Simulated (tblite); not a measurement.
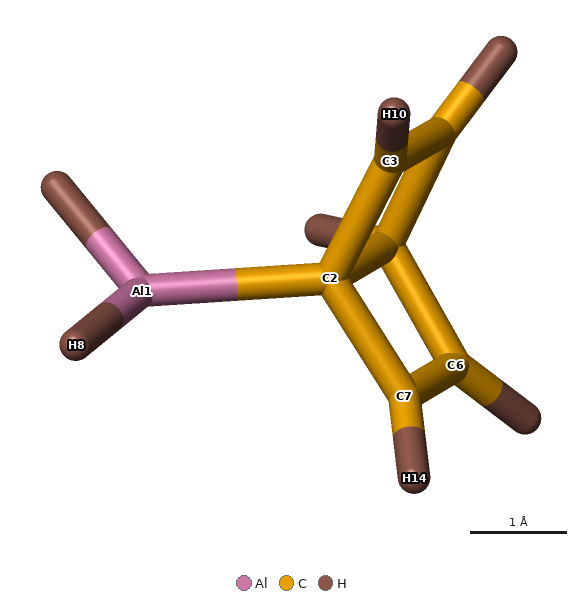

The input geometry (stick view, seen at a tilt; atoms are numbered from 1 in the order of the input). Sticks mark near contacts.

**Geometry relaxation of C6H7Al (part 1 of 2)**

C6H7Al, computed with GFN2-xTB geometry optimisation, gas phase (tblite 0.8.0).

It belongs to a series of runs on one base structure; here: B replaced by Al.

**What the program printed**
```
step      E/eV     max force
  0    -471.30050    4.403
  1    -471.72171    1.660
  2    -471.80795    1.305
  3    -471.87860    0.874
  4    -471.92888    0.726
  5    -471.95922    0.645
  6    -471.99199    0.342
  7    -472.00609    0.279
  8    -472.01284    0.263
  9    -472.01656    0.271
 10    -472.02018    0.196
 11    -472.02748    0.269
 12    -472.03370    0.269
 13    -472.03852    0.177
 14    -472.04056    0.105
 15    -472.04173    0.110
 16    -472.04281    0.099
 17    -472.04401    0.099
 18    -472.04492    0.081
 19    -472.04547    0.067
 20    -472.04586    0.057
 21    -472.04618    0.046
 22    -472.04639    0.031
 23    -472.04651    0.030
 24    -472.04661    0.032
 25    -472.04672    0.037
 26    -472.04684    0.031
 27    -472.04694    0.031
 28    -472.04705    0.037
 29    -472.04717    0.036
 30    -472.04729    0.032
 31    -472.04737    0.025
 32    -472.04745    0.023
 33    -472.04755    0.032
 34    -472.04768    0.035
 35    -472.04781    0.027
 36    -472.04792    0.034
 37    -472.04805    0.039
 38    -472.04828    0.048
 39    -472.04871    0.069
 40    -472.04938    0.082
 41    -472.05007    0.071
 42    -472.05053    0.052
 43    -472.05078    0.034
 44    -472.05092    0.033
 45    -472.05105    0.027
 46    -472.05113    0.020
 47    -472.05120    0.020
 48    -472.05125    0.021
 49    -472.05131    0.021
 50    -472.05136    0.014
 51    -472.05138    0.012
 52    -472.05140    0.009
 53    -472.05142    0.011
 54    -472.05143    0.012
 55    -472.05145    0.011
 56    -472.05146    0.010
```

**Trajectory as extended XYZ (Å, eV, eV/Å), 34 of the 57 frames kept, from step=0 to step=56**
```
14
Properties=species:S:1:pos:R:3:forces:R:3 step=0 energy=-471.30050
Al    1.9281    0.0411   -1.0493    1.2230  -1.1330   0.1860
C     0.3545    0.1420    0.1336    3.7560  -0.2370  -0.3320
C     0.1179   -0.9901    1.0373   -0.1170  -1.6060   1.6090
C    -1.0830   -1.2585    0.5110   -0.1070  -1.8160   1.6550
C    -0.9688   -0.1702   -0.4277   -2.0720  -0.6170  -3.8360
C    -1.3610    1.1679   -0.0304   -1.3510   2.5660   0.6570
C    -0.1664    1.4484    0.4877   -0.4760   2.3470   1.0000
H     3.3653    0.5509   -0.5293   -0.5660   0.1330  -0.3860
H     1.9856   -1.1536   -2.1295   -0.1400   0.6440   0.1310
H     0.6886   -1.4468    1.8496   -0.1690   0.3520  -0.3140
H    -1.8456   -2.0146    0.7225    0.3420   0.4840  -0.2350
H    -1.0138   -0.4234   -1.5079   -0.4050   0.0530   0.2250
H    -2.2689    1.7838   -0.0806    0.3340  -0.6210  -0.1790
H     0.2668    2.3227    0.9909   -0.2520  -0.5500  -0.1810
14
Properties=species:S:1:pos:R:3:forces:R:3 step=2 energy=-471.80795
Al    1.9655    0.0088   -1.0446    0.9180  -0.8900   0.2630
C     0.4172    0.1394    0.1291   -0.1580   0.0700   0.0440
C     0.1066   -1.0177    1.0607    0.5950   0.2160   0.3180
C    -1.0740   -1.2824    0.5385   -0.5700   0.0140  -0.3950
C    -1.0031   -0.1747   -0.4779    0.2150   0.1110   0.2060
C    -1.3667    1.2103   -0.0149   -0.8080  -0.0980  -0.3560
C    -0.1878    1.4798    0.4992    0.8730   0.1150   0.5200
H     3.3509    0.5549   -0.5408   -0.2100   0.1610  -0.3410
H     1.9819   -1.1359   -2.1271   -0.0550   0.4170  -0.0660
H     0.6895   -1.4424    1.8503    0.0930  -0.0280   0.2350
H    -1.8440   -2.0096    0.7193   -0.0290   0.0100   0.0110
H    -1.0280   -0.4267   -1.5210   -0.5370  -0.1120  -0.4860
H    -2.2734    1.7765   -0.0858   -0.2390  -0.0480  -0.1040
H     0.2646    2.3192    0.9930   -0.0880   0.0600   0.1530
14
Properties=species:S:1:pos:R:3:forces:R:3 step=3 energy=-471.87860
Al    1.9934   -0.0160   -1.0391    0.3380  -0.6770   0.4380
C     0.4215    0.1411    0.1298   -0.1350   0.0230  -0.0300
C     0.1097   -1.0177    1.0664    0.2050   0.1710   0.0660
C    -1.0762   -1.2813    0.5352   -0.1780   0.0180  -0.0810
C    -1.0032   -0.1702   -0.4726    0.2590  -0.1140  -0.6010
C    -1.3709    1.2131   -0.0164   -0.2950   0.0540  -0.0780
C    -0.1837    1.4807    0.5058    0.3210   0.0070   0.2300
H     3.3432    0.5590   -0.5502    0.0470   0.1950  -0.2630
H     1.9799   -1.1235   -2.1277    0.0070   0.2330  -0.1870
H     0.6931   -1.4432    1.8573    0.0410  -0.0100   0.1860
H    -1.8464   -2.0107    0.7195    0.0190   0.0690  -0.0170
H    -1.0420   -0.4311   -1.5394   -0.4540   0.0860   0.2630
H    -2.2831    1.7766   -0.0893   -0.1020  -0.1020  -0.0800
H     0.2641    2.3228    0.9984   -0.0730   0.0480   0.1550
14
Properties=species:S:1:pos:R:3:forces:R:3 step=5 energy=-471.95922
Al    2.0414   -0.0827   -1.0056   -0.3750  -0.1780   0.4940
C     0.4269    0.1434    0.1265    0.0420  -0.0180  -0.0960
C     0.1132   -1.0132    1.0744   -0.1260   0.0490  -0.0880
C    -1.0762   -1.2763    0.5311    0.1680   0.0930   0.0150
C    -0.9936   -0.1677   -0.4909    0.0780  -0.0290  -0.1000
C    -1.3737    1.2199   -0.0167    0.1430  -0.1010  -0.0160
C    -0.1803    1.4802    0.5187   -0.1500  -0.0100  -0.0610
H     3.3397    0.5757   -0.5759    0.3910   0.1890  -0.1140
H     1.9784   -1.0973   -2.1409    0.0840  -0.0890  -0.3280
H     0.6984   -1.4429    1.8748   -0.1640   0.1330  -0.0360
H    -1.8489   -2.0081    0.7184    0.1030   0.1560  -0.0570
H    -1.0845   -0.4328   -1.5527   -0.2660   0.1210   0.3120
H    -2.3015    1.7713   -0.0982    0.1870  -0.1890  -0.0200
H     0.2600    2.3300    1.0149   -0.1130  -0.1260   0.0950
14
Properties=species:S:1:pos:R:3:forces:R:3 step=7 energy=-472.00609
Al    2.0551   -0.1396   -0.9536   -0.0230   0.1310  -0.0460
C     0.4309    0.1455    0.1205    0.0390   0.0400   0.1090
C     0.1142   -1.0053    1.0771   -0.2050   0.0050  -0.1380
C    -1.0721   -1.2678    0.5252    0.2280   0.0760   0.0570
C    -0.9827   -0.1661   -0.5023   -0.1450  -0.0050   0.2380
C    -1.3692    1.2154   -0.0201    0.0650  -0.0830  -0.0080
C    -0.1828    1.4784    0.5244   -0.0270   0.0020  -0.0790
H     3.3609    0.5981   -0.6019    0.1580  -0.0420  -0.0690
H     1.9830   -1.0841   -2.1699    0.0930  -0.0640  -0.0590
H     0.6902   -1.4332    1.8842   -0.1520   0.1370  -0.0050
H    -1.8435   -1.9957    0.7138    0.0150   0.0740  -0.0510
H    -1.1317   -0.4273   -1.5464   -0.1110   0.0360  -0.0080
H    -2.3021    1.7553   -0.1058    0.1740  -0.1440  -0.0070
H     0.2492    2.3260    1.0327   -0.1100  -0.1620   0.0660
14
Properties=species:S:1:pos:R:3:forces:R:3 step=8 energy=-472.01284
Al    2.0531   -0.1431   -0.9463    0.1300   0.1320  -0.1870
C     0.4314    0.1466    0.1219    0.0190   0.0420   0.0690
C     0.1115   -1.0034    1.0746    0.1280   0.0330   0.0920
C    -1.0681   -1.2653    0.5250   -0.1480  -0.0720  -0.0310
C    -0.9838   -0.1665   -0.4997   -0.0970   0.0140   0.0930
C    -1.3679    1.2119   -0.0214    0.1230  -0.0380   0.0570
C    -0.1828    1.4782    0.5234   -0.0600  -0.0590  -0.0840
H     3.3693    0.6005   -0.6067    0.0630  -0.0920  -0.0680
H     1.9862   -1.0849   -2.1763    0.0820  -0.0140   0.0340
H     0.6845   -1.4282    1.8845   -0.1240   0.1160   0.0230
H    -1.8415   -1.9914    0.7118    0.0090   0.0530  -0.0400
H    -1.1406   -0.4248   -1.5426   -0.0890   0.0130  -0.0380
H    -2.2966    1.7490   -0.1067    0.0260  -0.0600  -0.0220
H     0.2447    2.3209    1.0365   -0.0620  -0.0660   0.1040
14
Properties=species:S:1:pos:R:3:forces:R:3 step=10 energy=-472.02018
Al    2.0546   -0.1348   -0.9528    0.1000   0.0720  -0.1520
C     0.4325    0.1481    0.1251    0.0200  -0.0580  -0.0860
C     0.1115   -1.0008    1.0746   -0.0120   0.0320   0.0330
C    -1.0686   -1.2658    0.5252   -0.0230   0.0030   0.0160
C    -0.9886   -0.1675   -0.4948    0.0640  -0.0330  -0.1160
C    -1.3645    1.2080   -0.0202   -0.1060   0.0140   0.0120
C    -0.1830    1.4769    0.5200    0.1070   0.0130   0.0800
H     3.3784    0.5965   -0.6117    0.0440  -0.0760  -0.0720
H     1.9926   -1.0877   -2.1779    0.0710   0.0190   0.0480
H     0.6755   -1.4199    1.8864   -0.0080   0.0420   0.1490
H    -1.8410   -1.9874    0.7088   -0.0770  -0.0490  -0.0020
H    -1.1482   -0.4222   -1.5401   -0.0760   0.0090   0.0030
H    -2.2908    1.7425   -0.1078   -0.0790   0.0090  -0.0240
H     0.2389    2.3138    1.0430   -0.0250   0.0030   0.1120
14
Properties=species:S:1:pos:R:3:forces:R:3 step=12 energy=-472.03370
Al    2.0745   -0.1233   -0.9724   -0.1550   0.0200   0.0450
C     0.4396    0.1458    0.1217   -0.0050  -0.0910  -0.2140
C     0.1083   -0.9926    1.0788   -0.0130  -0.0280   0.0560
C    -1.0688   -1.2644    0.5268   -0.0320   0.0250  -0.0050
C    -0.9912   -0.1707   -0.4957    0.1720  -0.0020  -0.2070
C    -1.3622    1.2016   -0.0153   -0.0190   0.0320   0.0130
C    -0.1785    1.4734    0.5208   -0.0330  -0.0310   0.0870
H     3.4041    0.5845   -0.6357    0.0910  -0.0080  -0.0550
H     2.0139   -1.0874   -2.1811    0.0600   0.0010  -0.0200
H     0.6552   -1.3964    1.9087    0.0400   0.0230   0.1410
H    -1.8473   -1.9824    0.7020   -0.0340  -0.0460   0.0380
H    -1.1815   -0.4164   -1.5389    0.0060  -0.0190   0.0220
H    -2.2898    1.7279   -0.1144   -0.1230   0.0790   0.0160
H     0.2231    2.3000    1.0726    0.0450   0.0460   0.0830
14
Properties=species:S:1:pos:R:3:forces:R:3 step=14 energy=-472.04056
Al    2.0823   -0.1191   -0.9798   -0.0870   0.0030   0.0500
C     0.4431    0.1413    0.1113   -0.0300  -0.0010  -0.0030
C     0.1058   -0.9882    1.0837   -0.0110  -0.0310  -0.0080
C    -1.0700   -1.2613    0.5265    0.0000   0.0190  -0.0200
C    -0.9857   -0.1722   -0.5039    0.0020   0.0170  -0.0320
C    -1.3615    1.1982   -0.0126    0.0170   0.0160  -0.0240
C    -0.1770    1.4692    0.5260   -0.0740  -0.0430   0.0370
H     3.4259    0.5776   -0.6560    0.0290  -0.0070  -0.0420
H     2.0309   -1.0860   -2.1861    0.0360   0.0030  -0.0270
H     0.6429   -1.3786    1.9300   -0.0020   0.0520   0.0320
H    -1.8520   -1.9798    0.6992    0.0280   0.0170   0.0380
H    -1.2055   -0.4140   -1.5392    0.0660  -0.0490  -0.0650
H    -2.2941    1.7208   -0.1178   -0.0150   0.0400   0.0530
H     0.2142    2.2917    1.0964    0.0390  -0.0360   0.0110
14
Properties=species:S:1:pos:R:3:forces:R:3 step=15 energy=-472.04173
Al    2.0798   -0.1181   -0.9793   -0.0070  -0.0060   0.0160
C     0.4423    0.1404    0.1095   -0.0260   0.0250   0.0640
C     0.1054   -0.9888    1.0841   -0.0050  -0.0100  -0.0240
C    -1.0704   -1.2605    0.5259    0.0050   0.0090  -0.0190
C    -0.9843   -0.1720   -0.5063   -0.0530   0.0100   0.0160
C    -1.3618    1.1985   -0.0132    0.0000   0.0050  -0.0320
C    -0.1782    1.4678    0.5280   -0.0450  -0.0300   0.0230
H     3.4286    0.5767   -0.6586   -0.0060  -0.0160  -0.0420
H     2.0334   -1.0859   -2.1870    0.0260   0.0130  -0.0130
H     0.6422   -1.3760    1.9331   -0.0200   0.0560   0.0030
H    -1.8519   -1.9795    0.7002    0.0270   0.0260   0.0300
H    -1.2052   -0.4152   -1.5407    0.0670  -0.0460  -0.0740
H    -2.2953    1.7218   -0.1165    0.0140   0.0210   0.0510
H     0.2148    2.2903    1.0987    0.0240  -0.0580   0.0010
14
Properties=species:S:1:pos:R:3:forces:R:3 step=17 energy=-472.04401
Al    2.0749   -0.1155   -0.9790    0.0910  -0.0270  -0.0280
C     0.4396    0.1402    0.1097   -0.0030   0.0340   0.0700
C     0.1044   -0.9901    1.0835    0.0020   0.0390  -0.0200
C    -1.0712   -1.2589    0.5240   -0.0020  -0.0150  -0.0070
C    -0.9850   -0.1716   -0.5108   -0.0540  -0.0150   0.0320
C    -1.3631    1.1995   -0.0160   -0.0360  -0.0130  -0.0190
C    -0.1827    1.4639    0.5333    0.0190   0.0100  -0.0050
H     3.4325    0.5733   -0.6658   -0.0490  -0.0180  -0.0330
H     2.0396   -1.0851   -2.1887    0.0020   0.0290   0.0080
H     0.6396   -1.3677    1.9389   -0.0420   0.0420  -0.0340
H    -1.8506   -1.9778    0.7041   -0.0040   0.0130   0.0110
H    -1.1992   -0.4202   -1.5473    0.0600  -0.0140  -0.0110
H    -2.2969    1.7254   -0.1109    0.0290  -0.0030   0.0280
H     0.2175    2.2841    1.1029   -0.0110  -0.0610   0.0080
14
Properties=species:S:1:pos:R:3:forces:R:3 step=19 energy=-472.04547
Al    2.0775   -0.1151   -0.9807    0.0260  -0.0270  -0.0040
C     0.4387    0.1412    0.1116    0.0160   0.0000  -0.0340
C     0.1029   -0.9882    1.0828   -0.0140   0.0380   0.0040
C    -1.0718   -1.2583    0.5225   -0.0080  -0.0140   0.0040
C    -0.9875   -0.1722   -0.5135    0.0300  -0.0110   0.0020
C    -1.3646    1.1990   -0.0180   -0.0140  -0.0160   0.0140
C    -0.1860    1.4608    0.5366    0.0190   0.0140  -0.0300
H     3.4358    0.5692   -0.6759   -0.0260   0.0030  -0.0150
H     2.0464   -1.0826   -2.1905   -0.0110   0.0160   0.0000
H     0.6334   -1.3567    1.9439   -0.0230   0.0120  -0.0180
H    -1.8506   -1.9754    0.7069   -0.0270  -0.0080   0.0050
H    -1.1951   -0.4240   -1.5522    0.0520   0.0100   0.0410
H    -2.2971    1.7266   -0.1059   -0.0010   0.0010   0.0060
H     0.2173    2.2752    1.1102   -0.0190  -0.0170   0.0270
14
Properties=species:S:1:pos:R:3:forces:R:3 step=20 energy=-472.04586
Al    2.0797   -0.1162   -0.9812   -0.0150  -0.0180   0.0090
C     0.4391    0.1416    0.1114    0.0140  -0.0110  -0.0540
C     0.1021   -0.9865    1.0827   -0.0180   0.0210   0.0100
C    -1.0720   -1.2584    0.5222   -0.0070  -0.0050   0.0050
C    -0.9875   -0.1727   -0.5138    0.0440  -0.0020  -0.0050
C    -1.3651    1.1983   -0.0181    0.0040  -0.0110   0.0210
C    -0.1864    1.4604    0.5365    0.0090   0.0070  -0.0320
H     3.4364    0.5682   -0.6794   -0.0060   0.0120  -0.0070
H     2.0481   -1.0813   -2.1912   -0.0120   0.0040  -0.0090
H     0.6307   -1.3532    1.9450   -0.0080   0.0020   0.0000
H    -1.8513   -1.9748    0.7076   -0.0230  -0.0080   0.0030
H    -1.1937   -0.4245   -1.5524    0.0450   0.0080   0.0290
H    -2.2971    1.7264   -0.1047   -0.0120   0.0010   0.0020
H     0.2163    2.2721    1.1133   -0.0150   0.0000   0.0280
14
Properties=species:S:1:pos:R:3:forces:R:3 step=22 energy=-472.04639
Al    2.0814   -0.1187   -0.9811   -0.0310  -0.0010   0.0040
C     0.4398    0.1417    0.1092    0.0010  -0.0120  -0.0120
C     0.1004   -0.9835    1.0830   -0.0080  -0.0110   0.0120
C    -1.0727   -1.2588    0.5219   -0.0030   0.0110   0.0040
C    -0.9858   -0.1732   -0.5142    0.0120   0.0070  -0.0040
C    -1.3658    1.1970   -0.0174    0.0180   0.0020   0.0100
C    -0.1862    1.4602    0.5349    0.0060   0.0000  -0.0150
H     3.4361    0.5679   -0.6838    0.0100   0.0160   0.0030
H     2.0491   -1.0796   -2.1927   -0.0130  -0.0120  -0.0180
H     0.6274   -1.3490    1.9459    0.0090  -0.0050   0.0200
H    -1.8532   -1.9743    0.7088   -0.0050   0.0070  -0.0020
H    -1.1883   -0.4252   -1.5519    0.0240   0.0000  -0.0190
H    -2.2974    1.7265   -0.1027   -0.0070  -0.0140   0.0010
H     0.2146    2.2683    1.1180   -0.0110   0.0110   0.0150
14
Properties=species:S:1:pos:R:3:forces:R:3 step=24 energy=-472.04661
Al    2.0797   -0.1195   -0.9810    0.0070   0.0020  -0.0140
C     0.4398    0.1412    0.1082   -0.0010  -0.0010   0.0320
C     0.0994   -0.9830    1.0836    0.0040  -0.0090   0.0080
C    -1.0733   -1.2584    0.5221   -0.0020   0.0090   0.0030
C    -0.9845   -0.1731   -0.5146   -0.0120   0.0000  -0.0010
C    -1.3656    1.1968   -0.0170    0.0060   0.0020  -0.0110
C    -0.1854    1.4605    0.5335    0.0100   0.0020   0.0080
H     3.4353    0.5688   -0.6844   -0.0040   0.0080   0.0010
H     2.0479   -1.0797   -2.1940   -0.0140  -0.0090  -0.0120
H     0.6272   -1.3484    1.9466    0.0010  -0.0020   0.0130
H    -1.8542   -1.9739    0.7094    0.0000   0.0150  -0.0060
H    -1.1829   -0.4256   -1.5528    0.0090   0.0020  -0.0220
H    -2.2978    1.7261   -0.1014    0.0060  -0.0210   0.0010
H     0.2138    2.2678    1.1196   -0.0090   0.0030   0.0020
14
Properties=species:S:1:pos:R:3:forces:R:3 step=25 energy=-472.04672
Al    2.0790   -0.1197   -0.9814    0.0210   0.0030  -0.0190
C     0.4398    0.1407    0.1084    0.0040   0.0030   0.0370
C     0.0990   -0.9831    1.0843    0.0060  -0.0030   0.0050
C    -1.0737   -1.2579    0.5223    0.0000   0.0040   0.0010
C    -0.9842   -0.1731   -0.5150   -0.0070  -0.0050  -0.0010
C    -1.3651    1.1968   -0.0170    0.0000   0.0000  -0.0210
C    -0.1848    1.4606    0.5330    0.0050   0.0010   0.0190
H     3.4351    0.5695   -0.6848   -0.0120   0.0030  -0.0020
H     2.0470   -1.0801   -2.1950   -0.0140  -0.0040  -0.0070
H     0.6271   -1.3481    1.9476   -0.0060  -0.0010   0.0050
H    -1.8548   -1.9732    0.7095   -0.0010   0.0150  -0.0060
H    -1.1801   -0.4257   -1.5539    0.0030   0.0040  -0.0090
H    -2.2980    1.7253   -0.1008    0.0080  -0.0190   0.0000
H     0.2130    2.2676    1.1207   -0.0060   0.0000  -0.0030
14
Properties=species:S:1:pos:R:3:forces:R:3 step=27 energy=-472.04694
Al    2.0790   -0.1203   -0.9833    0.0090   0.0040  -0.0100
C     0.4407    0.1400    0.1102    0.0160   0.0060   0.0120
C     0.0981   -0.9831    1.0861    0.0010   0.0070   0.0010
C    -1.0743   -1.2567    0.5228    0.0060  -0.0050  -0.0040
C    -0.9832   -0.1732   -0.5158    0.0260  -0.0060  -0.0020
C    -1.3637    1.1964   -0.0179    0.0020  -0.0050  -0.0200
C    -0.1837    1.4606    0.5329   -0.0140  -0.0090   0.0260
H     3.4347    0.5709   -0.6867   -0.0150  -0.0020  -0.0070
H     2.0448   -1.0809   -2.1980   -0.0120   0.0030   0.0020
H     0.6256   -1.3467    1.9506   -0.0150  -0.0010  -0.0020
H    -1.8563   -1.9708    0.7092   -0.0070   0.0070  -0.0030
H    -1.1752   -0.4255   -1.5564   -0.0020   0.0050   0.0190
H    -2.2979    1.7220   -0.0997    0.0020  -0.0040  -0.0050
H     0.2106    2.2669    1.1238    0.0040   0.0000  -0.0080
14
Properties=species:S:1:pos:R:3:forces:R:3 step=29 energy=-472.04717
Al    2.0800   -0.1209   -0.9859   -0.0250   0.0050   0.0090
C     0.4431    0.1396    0.1132    0.0150   0.0030  -0.0160
C     0.0972   -0.9826    1.0883   -0.0040   0.0030   0.0010
C    -1.0744   -1.2557    0.5229    0.0110  -0.0070  -0.0090
C    -0.9801   -0.1738   -0.5167    0.0360   0.0030  -0.0010
C    -1.3617    1.1956   -0.0202    0.0080  -0.0050   0.0070
C    -0.1836    1.4598    0.5348   -0.0180  -0.0130   0.0110
H     3.4336    0.5724   -0.6897   -0.0030  -0.0010  -0.0120
H     2.0417   -1.0815   -2.2012   -0.0090   0.0080   0.0070
H     0.6227   -1.3451    1.9541   -0.0120  -0.0050   0.0060
H    -1.8585   -1.9675    0.7084   -0.0060   0.0000  -0.0010
H    -1.1710   -0.4249   -1.5577    0.0010  -0.0040   0.0180
H    -2.2976    1.7179   -0.0993   -0.0030   0.0090  -0.0140
H     0.2080    2.2661    1.1270    0.0090   0.0050  -0.0040
```

Time and hardware: the GFN2-xTB geometry optimisation behind this (14 atoms in its input) took 0.58 s of wall time on one thread of Intel Xeon at 2.5 GHz, with a peak memory of 0.18 GiB. The host was shared with other jobs.
